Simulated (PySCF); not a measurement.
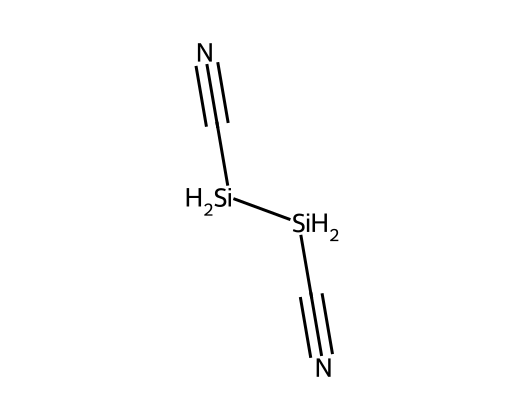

Computed geometry: PBE0-D3(BJ)/def2-SVP optimisation. No frequency run is at hand to confirm it as a minimum. Program: PySCF 2.14.0.

At this fixed geometry, give HOMO–LUMO gap (eV), HOMO energy (eV), polarisability (bohr³) at these levels: B3LYP/def2-SVPD; BHandHLYP/def2-SVPD; CAM-B3LYP/def2-SVPD; LC-wPBE/def2-SVPD; LDA/def2-SVPD; PBE/def2-SVPD; PBE0/6-31G*; PBE0/def2-SVP; PBE0/def2-SVPD; ωB97X-D/def2-SVPD.

```tsv
level	HOMO–LUMO gap (eV)	HOMO energy (eV)	polarisability (bohr³)
B3LYP/def2-SVPD	7.47	−9.04	85.9
BHandHLYP/def2-SVPD	9.96	−10.32	82.8
CAM-B3LYP/def2-SVPD	10.28	−10.54	84.4
LC-wPBE/def2-SVPD	12.69	−11.86	82.7
LDA/def2-SVPD	5.69	−8.21	90.4
PBE/def2-SVPD	5.77	−8.08	88.8
PBE0/6-31G*	7.97	−9.07	71.8
PBE0/def2-SVP	7.92	−9.17	75.2
PBE0/def2-SVPD	7.85	−9.25	85.5
ωB97X-D/def2-SVPD	11.41	−11.06	84.8
```

Timing: 10 timed runs behind this (inputs of 10 atoms) needed 11 s to 2.9 min of wall time each (median 2.2 min), on one thread of Arm Neoverse V1. The hosts were shared with other jobs, which can slow a run.
